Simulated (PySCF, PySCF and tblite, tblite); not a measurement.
# C8H17NO: conformers and averaged spectra, part 2 of 2

PySCF and tblite. Atoms count from 0.

### 7 Shieldings, conformer 2: CAM-B3LYP/6-31G*

What the job is given:

```
{"job": {"xc": "CAM-B3LYP", "basis": "6-31G*", "kind": "nmr", "pop": false}, "charge": 0, "multiplicity": 1}
C      3.181510    -0.294943    -0.509218
C      1.915714    -0.864557     0.132639
N      1.007530     0.180078     0.555250
C      1.221057     0.837214     1.708927
O      0.642855     1.832868     2.075834
C      0.047027     0.713866    -0.390722
C     -1.361093     0.083572    -0.311429
C     -1.921223     0.225584     1.103548
C     -2.256223     0.843804    -1.294188
C     -1.333342    -1.395989    -0.701557
H      2.931050     0.301934    -1.383003
H      3.711832     0.338803     0.197506
H      3.839736    -1.102899    -0.817833
H      2.187684    -1.466498     1.004895
H      1.401006    -1.508784    -0.580726
H      2.003346     0.350895     2.323650
H      0.443787     0.593144    -1.402075
H     -0.047140     1.782044    -0.173503
H     -1.891637     1.263079     1.424632
H     -2.950779    -0.123796     1.138072
H     -1.337309    -0.360131     1.809714
H     -3.263250     0.433888    -1.280570
H     -2.312405     1.895847    -1.025891
H     -1.870036     0.766794    -2.308702
H     -2.347109    -1.789987    -0.726240
H     -0.895260    -1.531216    -1.689007
H     -0.767220    -1.978190     0.021406
```

The log of the run:

```text
coarse grid: 21376 points
cycle   1  E = -444.7216240781  dE =  1.549e+00  |g| = 9.060e-01  |ddm| = 4.498e+00
cycle   2  E = -444.4374609238  dE =  2.842e-01  |g| = 1.548e+00  |ddm| = 2.307e+00
cycle   3  E = -444.8968993085  dE = -4.594e-01  |g| = 1.441e-01  |ddm| = 1.583e+00
cycle   4  E = -444.9010793799  dE = -4.180e-03  |g| = 6.557e-02  |ddm| = 1.868e-01
cycle   5  E = -444.9019968636  dE = -9.175e-04  |g| = 1.437e-02  |ddm| = 6.294e-02
cycle   6  E = -444.9020423529  dE = -4.549e-05  |g| = 4.802e-03  |ddm| = 1.479e-02
cycle   7  E = -444.9020482025  dE = -5.850e-06  |g| = 1.199e-03  |ddm| = 6.972e-03
final grid: 203192 points
cycle   8  E = -444.8263326775  dE = -4.920e-05  |g| = 6.566e-03  |ddm| = 2.622e-02
cycle   9  E = -444.8263335071  dE = -8.296e-07  |g| = 6.810e-03  |ddm| = 1.342e-02
cycle  10  E = -444.8263441835  dE = -1.068e-05  |g| = 1.451e-03  |ddm| = 6.904e-03
cycle  11  E = -444.8263445796  dE = -3.962e-07  |g| = 3.361e-04  |ddm| = 1.345e-03
cycle  12  E = -444.8263446021  dE = -2.246e-08  |g| = 9.673e-05  |ddm| = 4.274e-04
cycle  13  E = -444.8263446044  dE = -2.294e-09  |g| = 2.624e-05  |ddm| = 1.186e-04
cycle  14  E = -444.8263446046  dE = -1.912e-10  |g| = 9.575e-06  |ddm| = 4.497e-05
converged SCF energy = -444.8263446046

GIAO shielding tensors (ppm)
atom      isotropic    diamagn.    paramagn.     s11        s22        s33       span
  0 C      177.446     247.095     -69.649    157.841    178.873    195.625     37.784
  1 C      151.664     244.271     -92.607    134.222    140.931    179.838     45.616
  2 N      147.511     325.192    -177.681     43.040    187.864    211.630    168.589
  3 C       41.815     250.034    -208.219    -39.905     67.083     98.268    138.173
  4 O      -45.768     401.139    -446.907   -335.539   -153.016    351.251    686.790
  5 C      142.926     249.081    -106.156    118.745    144.601    165.431     46.686
  6 C      161.774     234.960     -73.186    156.086    158.319    170.916     14.830
  7 C      168.060     249.750     -81.690    155.870    159.305    189.005     33.135
  8 C      166.067     248.717     -82.650    150.108    154.682    193.412     43.304
  9 C      166.559     250.332     -83.773    151.358    158.638    189.680     38.321
 10 H       31.031      30.429       0.602     26.432     31.397     35.265      8.832
 11 H       31.487      29.640       1.847     27.493     30.147     36.820      9.326
 12 H       31.554      28.883       2.671     27.420     28.582     38.661     11.241
 13 H       28.944      31.629      -2.685     24.381     28.935     33.516      9.135
 14 H       29.162      32.759      -3.598     22.979     31.458     33.048     10.070
 15 H       24.142      28.770      -4.628     20.648     24.379     27.399      6.751
 16 H       30.052      34.689      -4.637     24.183     32.193     33.779      9.596
 17 H       28.301      34.408      -6.106     24.352     29.262     31.290      6.938
 18 H       31.050      32.524      -1.474     26.724     29.690     36.735     10.011
 19 H       31.741      32.071      -0.331     27.957     29.644     37.621      9.664
 20 H       31.424      33.271      -1.847     27.612     31.273     35.387      7.775
 21 H       31.514      31.131       0.382     27.973     29.015     37.554      9.580
 22 H       31.336      31.260       0.076     27.475     29.261     37.273      9.797
 23 H       31.522      31.400       0.122     27.799     29.540     37.228      9.429
 24 H       31.448      32.263      -0.815     27.658     29.475     37.212      9.554
 25 H       31.613      32.900      -1.288     28.227     29.607     37.004      8.777
 26 H       31.214      33.400      -2.186     27.183     30.864     35.596      8.413
```

It took 83 s on 1 thread of AMD EPYC, shared host; peak memory 0.95 GiB.

In short: HOMO -7.99 eV, LUMO 2.36 eV; dipole 3.68 D.

### 8 Shieldings, conformer 3: CAM-B3LYP/6-31G*

What the job is given:

```
{"job": {"xc": "CAM-B3LYP", "basis": "6-31G*", "kind": "nmr", "pop": false}, "charge": 0, "multiplicity": 1}
C      2.425285     1.308812     0.486148
C      2.031919     0.386427    -0.666953
N      1.166739    -0.702259    -0.256286
C      1.650849    -1.695628     0.509715
O      1.039401    -2.675588     0.867026
C     -0.165222    -0.843550    -0.809956
C     -1.288837    -0.056974    -0.097985
C     -2.620806    -0.656813    -0.559459
C     -1.160078    -0.216654     1.416700
C     -1.262198     1.425269    -0.477978
H      1.547191     1.749131     0.951499
H      2.974226     0.761637     1.248069
H      3.058165     2.110324     0.113121
H      2.943814    -0.026389    -1.116554
H      1.509849     0.958965    -1.434717
H      2.707252    -1.530054     0.791493
H     -0.400781    -1.909068    -0.731633
H     -0.139406    -0.567951    -1.868954
H     -3.453120    -0.108801    -0.124228
H     -2.709393    -0.609880    -1.643015
H     -2.698254    -1.696682    -0.252266
H     -0.258793     0.267757     1.784599
H     -2.016801     0.228593     1.917491
H     -1.108490    -1.269475     1.681314
H     -2.094796     1.943810    -0.007179
H     -0.343784     1.903848    -0.152007
H     -1.353825     1.547617    -1.555840
```

The log of the run:

```text
coarse grid: 21376 points
cycle   1  E = -444.7197278405  dE =  1.553e+00  |g| = 9.052e-01  |ddm| = 4.496e+00
cycle   2  E = -444.4381037951  dE =  2.816e-01  |g| = 1.543e+00  |ddm| = 2.290e+00
cycle   3  E = -444.8945831183  dE = -4.565e-01  |g| = 1.440e-01  |ddm| = 1.572e+00
cycle   4  E = -444.8987476223  dE = -4.165e-03  |g| = 6.545e-02  |ddm| = 1.857e-01
cycle   5  E = -444.8996619685  dE = -9.143e-04  |g| = 1.419e-02  |ddm| = 6.244e-02
cycle   6  E = -444.8997063967  dE = -4.443e-05  |g| = 4.808e-03  |ddm| = 1.461e-02
cycle   7  E = -444.8997122475  dE = -5.851e-06  |g| = 1.199e-03  |ddm| = 6.938e-03
final grid: 203192 points
cycle   8  E = -444.8236670098  dE = -3.983e-05  |g| = 6.170e-03  |ddm| = 2.346e-02
cycle   9  E = -444.8236677804  dE = -7.706e-07  |g| = 6.371e-03  |ddm| = 1.252e-02
cycle  10  E = -444.8236771416  dE = -9.361e-06  |g| = 1.335e-03  |ddm| = 6.389e-03
cycle  11  E = -444.8236774772  dE = -3.356e-07  |g| = 3.211e-04  |ddm| = 1.244e-03
cycle  12  E = -444.8236774981  dE = -2.094e-08  |g| = 9.272e-05  |ddm| = 3.980e-04
cycle  13  E = -444.8236775003  dE = -2.203e-09  |g| = 2.556e-05  |ddm| = 1.176e-04
cycle  14  E = -444.8236775005  dE = -2.058e-10  |g| = 9.696e-06  |ddm| = 4.583e-05
converged SCF energy = -444.8236775005

GIAO shielding tensors (ppm)
atom      isotropic    diamagn.    paramagn.     s11        s22        s33       span
  0 C      175.878     248.180     -72.301    161.582    172.865    193.189     31.607
  1 C      151.352     242.861     -91.509    129.512    142.888    181.655     52.143
  2 N      149.195     325.643    -176.447     49.183    185.447    212.956    163.773
  3 C       41.544     249.793    -208.248    -39.995     62.357    102.271    142.267
  4 O      -45.192     400.733    -445.925   -345.916   -149.292    359.632    705.548
  5 C      139.329     247.461    -108.132    112.397    146.152    159.438     47.040
  6 C      163.283     235.260     -71.977    157.714    161.941    170.193     12.479
  7 C      165.260     248.509     -83.249    146.294    156.529    192.957     46.663
  8 C      169.871     250.993     -81.122    158.595    159.989    191.029     32.434
  9 C      165.938     250.471     -84.533    149.586    156.863    191.366     41.780
 10 H       30.804      31.631      -0.826     26.324     31.740     34.349      8.025
 11 H       30.984      30.913       0.072     27.151     29.673     36.129      8.978
 12 H       31.408      29.508       1.901     27.504     28.278     38.443     10.938
 13 H       28.668      29.867      -1.199     23.652     27.881     34.469     10.817
 14 H       29.468      31.722      -2.254     25.454     30.699     32.250      6.796
 15 H       23.994      28.518      -4.523     19.843     24.848     27.292      7.450
 16 H       28.042      33.828      -5.785     23.388     29.616     31.123      7.735
 17 H       30.209      33.261      -3.052     25.144     31.282     34.200      9.056
 18 H       31.515      31.046       0.470     27.852     29.195     37.499      9.647
 19 H       31.492      31.083       0.409     27.943     29.265     37.268      9.325
 20 H       31.341      31.226       0.115     27.283     29.346     37.393     10.110
 21 H       31.264      34.257      -2.993     27.176     31.291     35.324      8.148
 22 H       31.718      32.667      -0.949     28.113     29.454     37.588      9.474
 23 H       31.029      33.299      -2.269     26.851     29.798     36.439      9.588
 24 H       31.393      32.351      -0.958     27.786     29.261     37.133      9.347
 25 H       31.106      33.847      -2.741     26.320     31.109     35.890      9.571
 26 H       31.558      32.702      -1.145     28.478     29.122     37.073      8.595
```

Run time: 96 s. Hardware: 1 thread of AMD EPYC, shared host; peak memory 0.98 GiB.

This run: HOMO -7.98 eV, LUMO 2.27 eV; dipole 3.69 D.

### 9 Shieldings, conformer 4: CAM-B3LYP/6-31G*

What the job is given:

```
{"job": {"xc": "CAM-B3LYP", "basis": "6-31G*", "kind": "nmr", "pop": false}, "charge": 0, "multiplicity": 1}
C      2.590622     0.501087     0.950992
C      2.134386    -0.248137    -0.298150
N      0.962993     0.351662    -0.921145
C      1.106468     1.560883    -1.490792
O      2.115559     2.226293    -1.481484
C     -0.254292    -0.409189    -1.080995
C     -1.239773    -0.379839     0.113438
C     -1.451719     1.058477     0.585055
C     -2.570263    -0.958010    -0.379064
C     -0.732899    -1.240302     1.271851
H      3.449324    -0.004903     1.384822
H      2.878357     1.513224     0.682365
H      1.800841     0.550474     1.696924
H      1.901026    -1.286589    -0.060229
H      2.953020    -0.227738    -1.026798
H      0.180599     1.905285    -1.989766
H      0.008420    -1.449556    -1.298556
H     -0.776844    -0.009886    -1.955552
H     -2.143937     1.080150     1.423402
H     -0.513064     1.505219     0.903031
H     -1.865598     1.667888    -0.215190
H     -3.291296    -0.987179     0.434004
H     -2.985694    -0.350357    -1.179801
H     -2.434690    -1.971054    -0.751885
H     -1.475383    -1.267618     2.066415
H     -0.553055    -2.261858     0.942639
H      0.186998    -0.842001     1.686635
```

The log of the run:

```text
coarse grid: 21376 points
cycle   1  E = -444.7218913063  dE =  1.553e+00  |g| = 9.052e-01  |ddm| = 4.496e+00
cycle   2  E = -444.4412440938  dE =  2.806e-01  |g| = 1.542e+00  |ddm| = 2.301e+00
cycle   3  E = -444.8965602840  dE = -4.553e-01  |g| = 1.434e-01  |ddm| = 1.582e+00
cycle   4  E = -444.9007020215  dE = -4.142e-03  |g| = 6.489e-02  |ddm| = 1.859e-01
cycle   5  E = -444.9016055775  dE = -9.036e-04  |g| = 1.413e-02  |ddm| = 6.259e-02
cycle   6  E = -444.9016496125  dE = -4.404e-05  |g| = 4.810e-03  |ddm| = 1.489e-02
cycle   7  E = -444.9016554627  dE = -5.850e-06  |g| = 1.208e-03  |ddm| = 6.939e-03
final grid: 203192 points
cycle   8  E = -444.8249316648  dE = -4.080e-05  |g| = 6.138e-03  |ddm| = 2.325e-02
cycle   9  E = -444.8249324819  dE = -8.172e-07  |g| = 6.315e-03  |ddm| = 1.232e-02
cycle  10  E = -444.8249416761  dE = -9.194e-06  |g| = 1.331e-03  |ddm| = 6.400e-03
cycle  11  E = -444.8249420105  dE = -3.344e-07  |g| = 3.275e-04  |ddm| = 1.241e-03
cycle  12  E = -444.8249420324  dE = -2.193e-08  |g| = 9.277e-05  |ddm| = 4.264e-04
cycle  13  E = -444.8249420347  dE = -2.242e-09  |g| = 2.595e-05  |ddm| = 1.215e-04
cycle  14  E = -444.8249420349  dE = -2.062e-10  |g| = 1.004e-05  |ddm| = 4.751e-05
converged SCF energy = -444.8249420349

GIAO shielding tensors (ppm)
atom      isotropic    diamagn.    paramagn.     s11        s22        s33       span
  0 C      180.834     248.904     -68.070    162.786    185.497    194.218     31.432
  1 C      150.977     243.431     -92.454    127.207    146.991    178.732     51.525
  2 N      147.485     324.541    -177.056     44.167    186.441    211.846    167.679
  3 C       41.454     252.810    -211.357    -39.852     71.164     93.049    132.901
  4 O      -49.412     395.710    -445.121   -346.573   -146.278    344.616    691.188
  5 C      134.109     245.765    -111.656    113.511    129.674    159.143     45.632
  6 C      163.155     235.323     -72.169    157.338    161.425    170.701     13.363
  7 C      169.477     250.312     -80.834    156.782    162.509    189.140     32.358
  8 C      165.259     248.201     -82.942    145.925    156.449    193.403     47.478
  9 C      166.893     250.316     -83.424    150.229    158.998    191.451     41.223
 10 H       31.729      29.809       1.920     27.832     28.498     38.858     11.025
 11 H       29.780      31.063      -1.282     24.228     30.165     34.948     10.720
 12 H       31.413      32.122      -0.710     26.693     32.336     35.209      8.516
 13 H       29.754      32.145      -2.392     25.464     30.990     32.806      7.342
 14 H       28.420      29.979      -1.559     24.018     27.346     33.895      9.877
 15 H       24.299      30.714      -6.415     20.163     25.095     27.638      7.475
 16 H       29.637      32.636      -3.000     24.992     31.168     32.751      7.760
 17 H       29.226      33.076      -3.849     24.243     30.526     32.911      8.668
 18 H       31.494      32.262      -0.769     28.033     29.282     37.167      9.133
 19 H       30.983      33.492      -2.508     26.651     31.022     35.277      8.625
 20 H       31.697      32.844      -1.147     28.567     28.867     37.656      9.089
 21 H       31.395      30.734       0.661     27.799     29.067     37.318      9.519
 22 H       31.635      31.069       0.567     27.802     29.351     37.753      9.951
 23 H       31.471      30.823       0.648     27.852     29.311     37.249      9.397
 24 H       31.417      32.290      -0.873     27.712     29.323     37.216      9.504
 25 H       31.559      32.669      -1.110     28.517     29.135     37.025      8.508
 26 H       30.940      33.639      -2.699     26.041     30.792     35.987      9.946
```

Wall time 95 s (1 thread of AMD EPYC, shared host); peak memory 0.98 GiB.

This run: HOMO -8.02 eV, LUMO 2.35 eV; dipole 3.78 D.

### 10 The ensemble: properties at CAM-B3LYP/6-31G*

What the job is given:

```
{"job": {"study": "conf", "smiles": "CCN(C=O)CC(C)(C)C", "search": {"seed": 1173, "n_embed": 200, "ff_keep": 26, "window": 3.0, "nmax": 10, "temps": [250, 273.15, 298.15, 323.15, 373.15], "t_ref": 298.15, "order": 0.002}, "level": {"nmr": {"xc": "CAM-B3LYP", "basis": "6-31G*"}}, "kind": "conf"}, "charge": 0, "multiplicity": 1}
C      3.181510    -0.294943    -0.509218
C      1.915714    -0.864557     0.132639
N      1.007530     0.180078     0.555250
C      1.221057     0.837214     1.708927
O      0.642855     1.832868     2.075834
C      0.047027     0.713866    -0.390722
C     -1.361093     0.083572    -0.311429
C     -1.921223     0.225584     1.103548
C     -2.256223     0.843804    -1.294188
C     -1.333342    -1.395989    -0.701557
H      2.931050     0.301934    -1.383003
H      3.711832     0.338803     0.197506
H      3.839736    -1.102899    -0.817833
H      2.187684    -1.466498     1.004895
H      1.401006    -1.508784    -0.580726
H      2.003346     0.350895     2.323650
H      0.443787     0.593144    -1.402075
H     -0.047140     1.782044    -0.173503
H     -1.891637     1.263079     1.424632
H     -2.950779    -0.123796     1.138072
H     -1.337309    -0.360131     1.809714
H     -3.263250     0.433888    -1.280570
H     -2.312405     1.895847    -1.025891
H     -1.870036     0.766794    -2.308702
H     -2.347109    -1.789987    -0.726240
H     -0.895260    -1.531216    -1.689007
H     -0.767220    -1.978190     0.021406
```

The log of the run:

```text
conformer  sym    E(xTB)   E(DFT)   G(298.15 K)  weight  dipole/D
    1     C1      0.000    0.000    0.100   0.3821    3.869
    2     C1      0.240    0.060    0.000   0.4523    3.680
    3     C1      1.251    1.419    1.480   0.0372    3.693
    4     C1      1.473    0.668    0.746   0.1285    3.781

mean shielding (ppm) by class
class atoms           250 K   273.15 K   298.15 K   323.15 K   373.15 K
  0 C  0             179.18    179.174    179.165    179.155    179.131
  1 C  1            153.158    153.111    153.062    153.016    152.934
  2 N  2            147.724     147.73    147.738    147.745    147.761
  3 C  3             41.824     41.817     41.809     41.803      41.79
  4 O  4            -42.957    -43.071    -43.186    -43.292     -43.48
  5 C  5             140.27    140.189    140.108    140.033      139.9
  6 C  6            162.095    162.117    162.139     162.16    162.199
  7 C  7,8,9        167.182    167.181    167.179    167.177    167.174
  8 H  10,11,12      31.346     31.339     31.332     31.326     31.313
  9 H  13,14         28.988      28.99     28.992     28.994     28.998
 10 H  15            24.216     24.215     24.214     24.213     24.211
 11 H  16,17         29.299       29.3       29.3     29.299     29.299
 12 H  18,19,20      31.429     31.428     31.427     31.427     31.425
```

The search (ETKDG and KDG, MMFF94s, GFN2-xTB) embedded 200 structures, kept 5 distinct ones after the force field and 4 after xTB; 4 were carried on (window 3.0 kcal/mol at the search's own energies). Energies: CAM-B3LYP/6-31G* with D3(BJ).

The conformers at 298 K:

| no. | group | mirror pair | ΔE xTB | ΔE DFT | ΔG | weight (%) | μ (D) | C0–C1–N2–C5 (°) | C1–N2–C3–O4 (°) | C1–N2–C5–C6 (°) | N2–C5–C6–C7 (°) | A, B, C (GHz) |
| --- | --- | --- | --- | --- | --- | --- | --- | --- | --- | --- | --- | --- |
| 1 | C1 | yes | 0.00 | 0.00 | 0.10 | 38.2 | 3.87 | 85 | -7 | 98 | -178 | 1.97, 0.85, 0.71 |
| 2 | C1 | yes | 0.24 | 0.06 | 0.00 | 45.2 | 3.68 | 87 | 170 | 96 | 56 | 1.73, 0.96, 0.75 |
| 3 | C1 | yes | 1.25 | 1.42 | 1.48 | 3.7 | 3.69 | 119 | -177 | -87 | -164 | 1.63, 1.05, 0.79 |
| 4 | C1 | yes | 1.47 | 0.67 | 0.75 | 12.8 | 3.78 | -121 | -3 | 87 | 48 | 2.05, 0.87, 0.75 |

Energies in kcal/mol. ΔG holds xTB vibrations and rotation, symmetry numbers and mirror pairs.

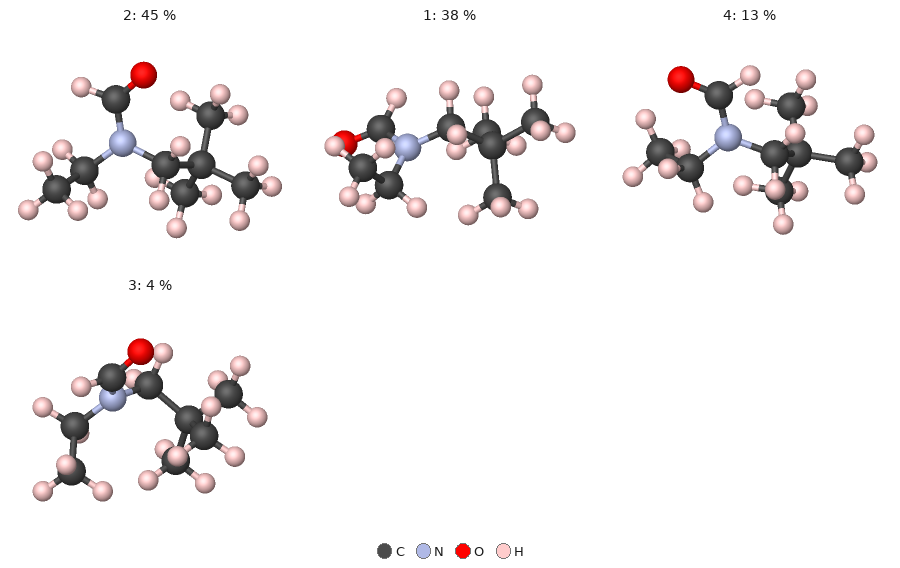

The conformers with their weights.

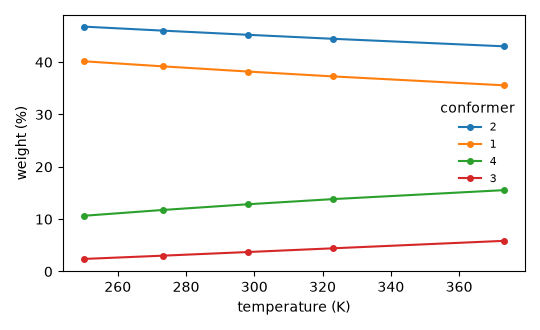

Weights against temperature.

Other ways of weighting, at the same temperature:

| scheme | 2 | 1 | 4 | 3 | mean μ (D) |
| --- | --- | --- | --- | --- | --- |
| DFT free energy | 45 | 38 | 13 | 4 | 3.77 |
| DFT energy, symmetry counted | 39 | 43 | 14 | 4 | 3.78 |
| DFT energy alone | 39 | 43 | 14 | 4 | 3.78 |
| xTB energy, symmetry counted | 36 | 53 | 4 | 6 | 3.79 |
| xTB free energy | 42 | 48 | 4 | 6 | 3.77 |
| lowest conformer only | 100 | 0 | 0 | 0 | 3.68 |
| equal weights | 25 | 25 | 25 | 25 | 3.76 |
| conformers found from three starts alone | 47 | 40 | 13 | 0 | 3.77 |

Shifts against references run at the same level (¹⁵N NH3 261.4, ¹H TMS 32.47, ¹³C TMS 195.1, ¹⁷O H2O 327.3 ppm of shielding), by class of atoms, at 298 K:

| atoms | environment | no. 2 | no. 1 | no. 4 | average |
| --- | --- | --- | --- | --- | --- |
| C3 | amide carbonyl carbon | 153.2 | 153.1 | 153.6 | 153.2 |
| C5 | sp3 CH2 bonded to N | 52.1 | 56.2 | 60.9 | 54.9 |
| C1 | sp3 CH2 bonded to N | 43.4 | 39.5 | 44.1 | 42.0 |
| C6 | quaternary sp3 carbon | 33.3 | 32.9 | 31.9 | 32.9 |
| C7, C8, C9 | methyl carbon | 28.2 | 27.5 | 27.8 | 27.9 |
| C0 | methyl carbon | 17.6 | 14.1 | 14.2 | 15.9 |
| H15 | hydrogen on an amide carbonyl carbon | 8.32 | 8.17 | 8.17 | 8.25 |
| H13, H14 | hydrogen on an sp3 CH2 bonded to N | 3.41 | 3.58 | 3.38 | 3.47 |
| H16, H17 | hydrogen on an sp3 CH2 bonded to N | 3.29 | 3.05 | 3.03 | 3.17 |
| H10, H11, H12 | hydrogen on a methyl carbon | 1.11 | 1.02 | 1.49 | 1.13 |
| H18, H19, H20 and 6 more | hydrogen on a methyl carbon | 1.04 | 1.03 | 1.07 | 1.04 |
| N2 | amide-type nitrogen | 113.9 | 113.5 | 113.9 | 113.7 |
| O4 | amide-type carbonyl oxygen | 373.1 | 365.2 | 376.7 | 370.5 |

Effective distances for nuclear Overhauser effects, ⟨r⁻⁶⟩^(−1/6) over all pairs of two classes (Å): H10···H13 2.60; H15···H16 2.73; H13···H15 2.79; H13···H16 2.94; H16···H18 3.00; H10···H16 3.26; H13···H18 3.37; H10···H15 3.42.

### 11 Outcome

This closing draws on all 2 parts.

| quantity | value |
| --- | --- |
| conformers | 4; the first in weight is no. 2 (C1), 45 % at 298 K |
| root-mean-square dipole | 3.77 D |
| averaged ¹³C shifts (CAM-B3LYP/6-31G*) | 153.2, 54.9, 42.0, 32.9, 27.9, 15.9 ppm |
| averaged ¹H shifts (CAM-B3LYP/6-31G*) | 8.25, 3.47, 3.17, 1.13, 1.04 ppm |

**Reading.** Conformer 2 leads with 45 % at 298 K, and its share goes from 47 % at 250 K to 43 % at 373 K. It is not the lowest in DFT energy (no. 1 is): thermal terms favour it. Among conformers over 5 %, C5 differs by 8.8 ppm, while the average moves by 0.4 ppm from 250 to 373 K. Where an open-chain amide-type bond turns slowly on the NMR time scale, such averages don't hold.
